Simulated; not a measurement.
# Run report: GaF$_{2}$, geometry relaxation

System: GaF$_{2}$, multiplicity 2.
Method: r2SCAN/def2-SVP, UKS.

Figures and captions count atoms from 1; the log counts them from 0 in places.

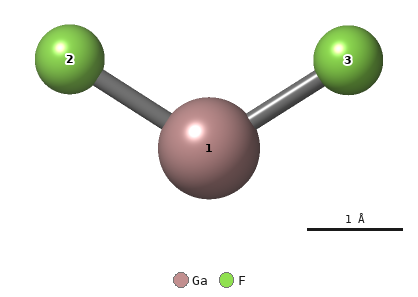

**Figure 1.** The starting structure (ball-and-stick view, seen on its broad side; atoms are numbered from 1 in the order of the input). Sticks mark near contacts. Bond lengths as drawn: F–Ga 1.74 Å.

Results in brief

| quantity | value |
| --- | --- |
| outcome | converged |
| total energy | −2124.090300 hartree |
| basis functions | 60 |
| largest force | 0.007 eV/Å |
| ⟨S²⟩ | 0.753 |
| SCF solution under orbital rotations | stable |
| dipole moment | 2.27 D |
| hardware | 1 thread of Arm Neoverse V2, 24 GiB of memory available, shared host |
| wall time | 16 s |
| peak memory | 0.14 GiB |

Input file
```yaml
crystal:
  periodic: [false, false, false]
  atoms:
    - symbol: Ga
      position_ang: [0.284200, -0.715300, 0.042000]
    - symbol: F
      position_ang: [1.685000, -1.101600, 0.997700]
    - symbol: F
      position_ang: [-0.455300, -2.067700, -0.763400]
basis:
  gaussian:
    orbitals: def2-SVP
magnetization:
  spin_polarized: true
  initial_magnetization: 1
hamiltonian:
  xc: {name: r2SCAN}
relax: {}
```

Launch command:
```bash
dft run in.yaml --threads 1 --pin off --max-ram 3480MiB --events-out events.jsonl --progress --plain --runs-dir runs
```

The program's output
```
The last accepted step is kept in runs//last_step.txt (removed where the run ends without a failure and the disk answers)
Functional definition: r2SCAN
  name "r2SCAN"
  parameter k0 = 0.174
  parameter k1 = 0.065
  parameter a1 = 4.9479
  exchange = r2scan_x(k0 = k0, k1 = k1, a1 = a1)
  correlation = r2scan_c
651 factors; their error is unknown
mean field evaluation 1: about -57794.7621 eV, gradient 3.8e1 eV
mean field evaluation 2: about -57760.0149 eV, gradient 1.1e2 eV
mean field evaluation 4: about -57799.4395 eV, gradient 3.5e0 eV
mean field evaluation 8: about -57799.4323 eV, gradient 8.1e-2 eV
mean field -57799.43229446 eV, -2124.0899589590 hartree, gradient 8.4e-5 eV, S^2 0.752993; 0 other end points of the search recorded, 0 dependent functions left out
the calculation of the forces begins
reference -57799.43230814 eV, -2124.0899594618 hartree; 25, 24 occupied and 35, 36 virtual orbitals, 651 factors
relax step   1: F+E_penalty+E_count = -57799.43229446 eV  Δ(F+E_penalty+E_count) = +0.000e0 eV  max|allowed force component| = 4.751e-1 eV/Å  Δτ_max = 0.0000 Å  (29 SCF iters, accepted)
these checks for a lower state are left out or cut short: starts, cluster_reference, orbital_swaps, neighbouring_geometries, increment
651 factors; their error is unknown
mean field evaluation 16: about -57799.4754 eV, gradient 6.3e-1 eV
mean field -57799.43933253 eV, -2124.0902176033 hartree, gradient 6.1e-5 eV, S^2 0.753049; 0 other end points of the search recorded, 0 dependent functions left out
the calculation of the forces begins
reference -57799.43934619 eV, -2124.0902181055 hartree; 25, 24 occupied and 35, 36 virtual orbitals, 651 factors
relax step   2: F+E_penalty+E_count = -57799.43933253 eV  Δ(F+E_penalty+E_count) = -7.038e-3 eV  max|allowed force component| = 2.241e-1 eV/Å  Δτ_max = 0.0101 Å  (31 SCF iters, accepted)
these checks for a lower state are left out or cut short: starts, cluster_reference, orbital_swaps, neighbouring_geometries, increment
651 factors; their error is unknown
mean field -57799.44156146 eV, -2124.0902995152 hartree, gradient 6.0e-5 eV, S^2 0.753107; 0 other end points of the search recorded, 0 dependent functions left out
the calculation of the forces begins
reference -57799.44157511 eV, -2124.0903000168 hartree; 25, 24 occupied and 35, 36 virtual orbitals, 651 factors
relax step   3: F+E_penalty+E_count = -57799.44156146 eV  Δ(F+E_penalty+E_count) = -2.229e-3 eV  max|allowed force component| = 5.236e-3 eV/Å  Δτ_max = 0.0103 Å  (31 SCF iters, accepted)
651 factors; their error is unknown
mean field evaluation 32: about -57799.3914 eV, gradient 4.2e0 eV
```

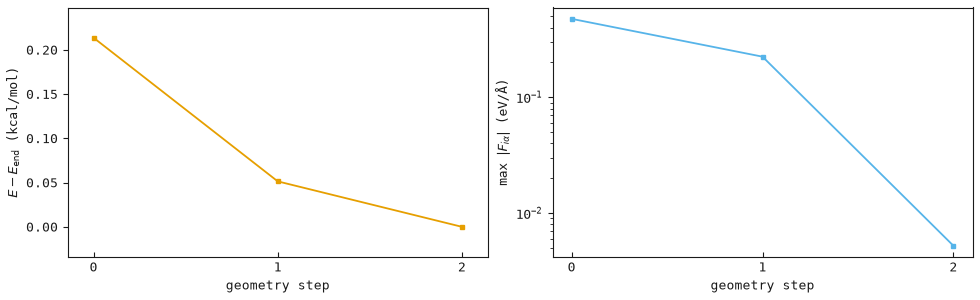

**Figure 2.** Progress of the relaxation, step by step (the first geometry is step 0 here and step 1 in the log).

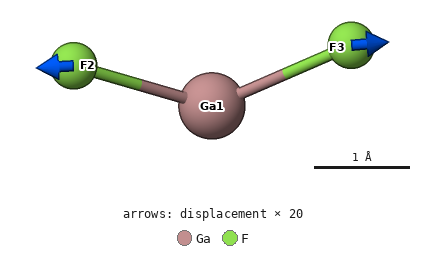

**Figure 3.** The starting structure with the displacements as blue arrows, magnified 20 times (ball-and-stick view, seen at a tilt). The two geometries are laid on each other by the best rigid fit. The largest moves after the best rigid fit, 0.020 Å, are those of F2 and F3. Largest moves by element: F 0.020 Å, Ga 0.001 Å. Distances before and after: Ga1–F2 1.739 → 1.757 Å. The energy falls by 0.21 kcal/mol in 2 geometry steps. The largest force component goes from 0.48 to 0.0052 eV/Å. (Atoms are counted from 1 in the order of the input.)

```
mean field -57799.44156146 eV, -2124.0902995152 hartree, gradient 6.0e-5 eV, S^2 0.753107; 1 other end points of the search recorded, 0 dependent functions left out
the calculation of the forces begins
reference -57799.44157511 eV, -2124.0903000168 hartree; 25, 24 occupied and 35, 36 virtual orbitals, 651 factors
Total energy: -57799.44157511 eV, -2124.0903000168 hartree
Atom 0 at     0.283863    -0.714345     0.041937 Å, force    -0.001335     0.003638    -0.000279 eV/Å
Atom 1 at     1.700048    -1.095351     1.009977 Å, force     0.005236     0.000263     0.003902 eV/Å
Atom 2 at    -0.470011    -2.074904    -0.775614 Å, force    -0.003901    -0.003900    -0.003623 eV/Å
Dipole moment:    -0.167235     0.439746    -0.038000 e Å
```

Trajectory as extended XYZ (Å, eV, eV/Å), 3 frames, from step=1 to step=3
```
3
Properties=species:S:1:pos:R:3:forces:R:3 step=1 energy=-57799.43229
Ga    0.2842   -0.7153    0.0420   -0.1789   0.4751  -0.0397
F     1.6850   -1.1016    0.9977    0.4068  -0.0936   0.2812
F    -0.4553   -2.0677   -0.7634   -0.2279  -0.3816  -0.2414
3
Properties=species:S:1:pos:R:3:forces:R:3 step=2 energy=-57799.43933
Ga    0.2839   -0.7144    0.0419   -0.0843   0.2241  -0.0187
F     1.6925   -1.0987    1.0038    0.1954  -0.0425   0.1355
F    -0.4625   -2.0715   -0.7694   -0.1111  -0.1816  -0.1168
3
Properties=species:S:1:pos:R:3:forces:R:3 step=3 energy=-57799.44156
Ga    0.2839   -0.7143    0.0419   -0.0013   0.0036  -0.0003
F     1.7000   -1.0954    1.0100    0.0052   0.0003   0.0039
F    -0.4700   -2.0749   -0.7756   -0.0039  -0.0039  -0.0036
```

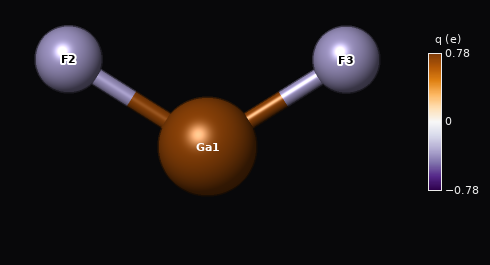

**Figure 4.** Mulliken charges, as the colour of each atom (ball-and-stick view, seen on its broad side; atoms are numbered from 1 in the order of the input). By element: Ga +0.74 and F −0.37 e.
